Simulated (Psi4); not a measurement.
# Interaction calculation, with input and output: CH₅N (part 1 of 2)

The run: interaction calculation of CH₅N. Method and program: r2SCAN/def2-TZVP, RKS (Psi4 1.11).

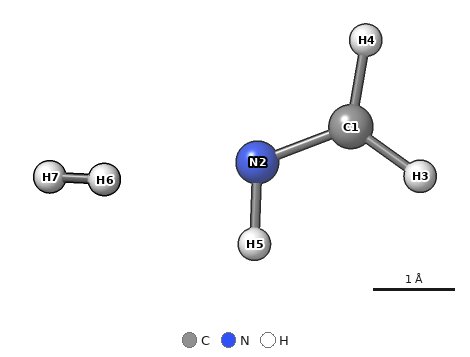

The structure (ball-and-stick view, seen at a tilt; atoms are numbered from 1 in the order of the input).

**The input (job.in)**
```
memory 1.6 GB

molecule {
  0 1
  C     -0.037200    -0.386520     0.038000
  N      0.623200     0.654280    -0.225900
  H     -1.090200    -0.400620     0.342700
  H      0.457500    -1.356920    -0.036200
  H      0.046700     1.489780    -0.118600
  --
  0 1
  H      2.024010     2.030110     2.241120
  H      2.582120     2.398630     1.910290
  units angstrom
  symmetry c1
  no_reorient
  no_com
}

set {
  reference rks
}

E, wfn = energy("r2scan/def2-TZVP", bsse_type='cp', return_wfn=True)
```

Machine: 1 thread of AMD EPYC (Zen 3), 192 GiB of memory available, shared host.

Launch command:
```bash
psi4 -i job.in -o job.out -n 1
```

**Output**
```
Psi4 1.11 release

  //>>>>>>>>>>>>>>>>>>>>>>>>>>>>>>>>>>>//
  //   ManyBody Setup: N-Body Levels 2 //
  //<<<<<<<<<<<<<<<<<<<<<<<<<<<<<<<<<<<//

    Model chemistry "(auto)" (§A):          3
        Number of 1-body computations:      2 (nocp: 0, cp: 2, vmfc_compute: 0)
        Number of 2-body computations:      1 (nocp: 0, cp: 1, vmfc_compute: 0)

    -----------------------------------------------------------------------
                               Psi4 1.11 release

    h
    h
    h

    -----------------------------------------------------------------------

    Memory:     1.5 GiB
    Threads:    1
                ecpint, einsums, f̶o̶r̶t̶e̶, gauxc, gcp, g̶d̶m̶a̶, geometric, g̶p̶u̶_̶d̶f̶c̶c̶,
                i̶n̶t̶e̶g̶r̶a̶t̶o̶r̶x̶x̶, i̶p̶i̶, libefp, m̶d̶i̶, m̶p̶2̶d̶, m̶r̶c̶c̶, ooo,
                o̶p̶e̶n̶f̶e̶r̶m̶i̶o̶n̶p̶s̶i̶4̶, pcmsolver, p̶s̶i̶4̶f̶o̶c̶k̶c̶i̶, p̶s̶i̶x̶a̶s̶,
                p̶y̶e̶i̶n̶s̶u̶m̶s̶, r̶e̶s̶p̶, s̶i̶m̶i̶n̶t̶, s̶n̶s̶m̶p̶2̶,
                v̶2̶r̶d̶m̶_̶c̶a̶s̶s̶c̶f̶

   => Loading Basis Set <=

    Name: DEF2-TZVP
    Role: ORBITAL
    Keyword: BASIS

         ---------------------------------------------------------
                                   SCF
                              RKS Reference
                        1 Threads,   1525 MiB Core
         ---------------------------------------------------------

  ==> Geometry <==

    Molecular point group: c1
    Full point group: C1

    Geometry (in Bohr), charge = 0, multiplicity = 1:

       Center              X                  Y                   Z               Mass
    ------------   -----------------  -----------------  -----------------  -----------------
      Gh(C)          -0.070297811867    -0.730416942012     0.071809592767    12.000000000000
      Gh(N)           1.177677321385     1.236410009365    -0.426889131741    14.003074004430
      Gh(H)          -2.060179421974    -0.757062080381     0.647609143194     1.007825032230
      Gh(H)           0.864549702397    -2.564207174156    -0.068408085742     1.007825032230
      Gh(H)           0.088250210059     2.815276187185    -0.224121518479     1.007825032230
         H            3.824824575188     3.836351904553     4.235103014286     1.007825032230
         H            4.879499623067     4.532753776307     3.609924920201     1.007825032230

  Running in c1 symmetry.

  Rotational constants: A =      1.69081  B =      0.39544  C =      0.36626 [cm^-1]
  Rotational constants: A =  50689.31067  B =  11855.06510  C =  10980.17664 [MHz]
  Nuclear repulsion =    0.709208679686060

  Charge       = 0
  Multiplicity = 1
  Electrons    = 2
  Nalpha       = 1
  Nbeta        = 1

  ==> Algorithm <==

  SCF Algorithm Type is DF.
  DIIS enabled.
  MOM disabled.
  Fractional occupation disabled.
  Guess Type is SAD.
  Energy threshold   = 1.00e-06
  Density threshold  = 1.00e-06
  Integral threshold = 1.00e-12

  ==> Primary Basis <==

  Basis Set: DEF2-TZVP
    Blend: DEF2-TZVP
    Number of shells: 42
    Number of basis functions: 92
    Number of Cartesian functions: 102
    Spherical Harmonics?: true
    Max angular momentum: 3

  ==> DFT Potential <==

   => LibXC <=

    Version 7.1.2

   => Composite Functional: R2SCAN <=

    r2SCAN Meta-GGA XC Functional  (0.1021/acs.jpclett.0c02405)

    Deriv               =              1
    GGA                 =           TRUE
    Meta                =           TRUE

    Exchange Hybrid     =          FALSE
    MP2 Hybrid          =          FALSE

   => Exchange Functionals <=

    1.0000   XC_MGGA_X_R2SCAN

   => Correlation Functionals <=

    1.0000   XC_MGGA_C_R2SCAN

   => LibXC Density Thresholds  <==

    XC_MGGA_C_R2SCAN:  1.00E-15
    XC_MGGA_X_R2SCAN:  1.00E-11

   => Molecular Quadrature <=

    Radial Scheme          =       TREUTLER
    Pruning Scheme         =           NONE
    Nuclear Scheme         =       TREUTLER

    Blocking Scheme        =         OCTREE
    BS radius alpha        =              1
    Pruning alpha          =              1
    Radial Points          =             75
    Spherical Points       =            302
    Total Points           =         153837
    Total Blocks           =           1213
    Max Points             =            256
    Max Functions          =             91
    Weights Tolerance      =       1.00E-15

   => Loading Basis Set <=

    Name: (DEF2-TZVP AUX)
    Role: JKFIT
    Keyword: DF_BASIS_SCF

  ==> Integral Setup <==

  DFHelper Memory: AOs need 0.017 GiB; user supplied 0.319 GiB.
  SCF_SUBTYPE=INCORE selected. In-core MEM_DF algorithm will be used.
  Using in-core AOs.

  ==> MemDFJK: Density-Fitted J/K Matrices <==

    J tasked:                   Yes
    K tasked:                    No
    wK tasked:                   No
    Memory [MiB]:               326
    Algorithm:                 Core
    Schwarz Cutoff:           1E-12
    Mask sparsity (%):       1.8667
    Fitting Condition:        1E-10

   => Auxiliary Basis Set <=

  Basis Set: (DEF2-TZVP AUX)
    Blend: DEF2-UNIVERSAL-JKFIT
    Number of shells: 80
    Number of basis functions: 242
    Number of Cartesian functions: 282
    Spherical Harmonics?: true
    Max angular momentum: 4

  Cached 100.0% of DFT collocation blocks in 0.799 [GiB].

  Minimum eigenvalue in the overlap matrix is 8.1275438937E-04.
  Reciprocal condition number of the overlap matrix is 1.2496167421E-04.
    Using symmetric orthogonalization.

  ==> Pre-Iterations <==

  SCF Guess: Superposition of Atomic Densities via on-the-fly atomic UHF (no occupation information).

   -------------------------
    Irrep   Nso     Nmo
   -------------------------
     A         92      92
   -------------------------
    Total      92      92
   -------------------------

  ==> Iterations <==

                           Total Energy        Delta E     RMS |[F,P]|

   @DF-RKS iter SAD:    -0.93786141519350   -9.37861e-01   0.00000e+00
   @DF-RKS iter   1:    -1.16398969173502   -2.26128e-01   1.03794e-03 DIIS/ADIIS
   @DF-RKS iter   2:    -1.17065877681754   -6.66909e-03   2.28553e-04 DIIS/ADIIS
   @DF-RKS iter   3:    -1.17096222704147   -3.03450e-04   4.58237e-06 DIIS
   @DF-RKS iter   4:    -1.17096236834103   -1.41300e-07   8.26980e-07 DIIS
  Energy and wave function converged.

  ==> Post-Iterations <==

   Electrons on quadrature grid:
      Ntotal   =    1.9999999573 ; deviation = -4.275e-08

    Orbital Energies [Eh]
    ---------------------

    Doubly Occupied:

       1A     -0.396614

    Virtual:

       2A      0.069940     3A      0.131095     4A      0.193971
       5A      0.214736     6A      0.244169     7A      0.302597
       8A      0.331075     9A      0.355707    10A      0.412140
      11A      0.475493    12A      0.503710    13A      0.536665
      14A      0.572374    15A      0.667037    16A      0.716002
      17A      0.854597    18A      1.008585    19A      1.033436
      20A      1.085940    21A      1.150224    22A      1.170868
      23A      1.177796    24A      1.207455    25A      1.295815
      26A      1.359412    27A      1.373867    28A      1.463196
      29A      1.548898    30A      1.616305    31A      1.658295
      32A      1.810328    33A      1.945150    34A      1.957433
      35A      1.962450    36A      2.012167    37A      2.043627
      38A      2.094927    39A      2.278148    40A      2.346609
      41A      2.428632    42A      2.480428    43A      2.534606
      44A      2.564383    45A      2.693929    46A      2.789227
      47A      2.992104    48A      3.049097    49A      3.157104
      50A      3.248865    51A      3.432979    52A      3.497769
      53A      3.503653    54A      3.609415    55A      3.691890
      56A      3.796263    57A      4.038161    58A      4.193444
      59A      4.344546    60A      4.461578    61A      4.485553
      62A      4.652935    63A      4.748121    64A      4.799382
      65A      4.897039    66A      4.944948    67A      5.003447
      68A      5.123607    69A      5.309166    70A      5.474844
      71A      5.774135    72A      6.134159    73A      6.170643
      74A      6.246586    75A      6.607242    76A      6.718501
      77A      7.387356    78A      7.514770    79A      7.865810
      80A      8.145630    81A      8.188145    82A      8.409266
      83A      8.464315    84A      8.676967    85A      8.722915
      86A      8.853688    87A      9.281190    88A     10.354798
      89A     11.597415    90A     16.993120    91A     69.193682
      92A    109.358142

    Final Occupation by Irrep:
              A
    DOCC [     1 ]
    NA   [     1 ]
    NB   [     1 ]

  @DF-RKS Final Energy:    -1.17096236834103

   => Energetics <=

    Nuclear Repulsion Energy =              0.7092086796860603
    One-Electron Energy =                  -2.4989267878340771
    Two-Electron Energy =                   1.3152154037533172
    DFT Exchange-Correlation Energy =      -0.6964596639463322
    Empirical Dispersion Energy =           0.0000000000000000
    VV10 Nonlocal Energy =                  0.0000000000000000
    Total Energy =                         -1.1709623683410317

Computation Completed

Properties will be evaluated at   0.000000,   0.000000,   0.000000 [a0]

Properties computed using the SCF density matrix

 Multipole Moments:

 ------------------------------------------------------------------------------------
     Multipole            Electronic (a.u.)      Nuclear  (a.u.)        Total (a.u.)
 ------------------------------------------------------------------------------------

 L = 1.  Multiply by 2.5417464519 to convert [e a0] to [Debye]
 Dipole X            :         -8.7041922            8.7043242            0.0001320
 Dipole Y            :         -8.3692424            8.3691057           -0.0001367
 Dipole Z            :         -7.8450799            7.8450279           -0.0000520
 Magnitude           :                                                    0.0001970

 ------------------------------------------------------------------------------------

	total time  =          9 seconds =       0.15 minutes

    Psi4 run time: 0:00:08.21

    -----------------------------------------------------------------------
                               Psi4 1.11 release

    h
    h
    h

    -----------------------------------------------------------------------
```

Time and hardware: the Psi4 run behind this (7 atoms in its input) took 36 s of wall time on one thread of AMD EPYC 7R43 (Zen 3). The machine was shared with other jobs.
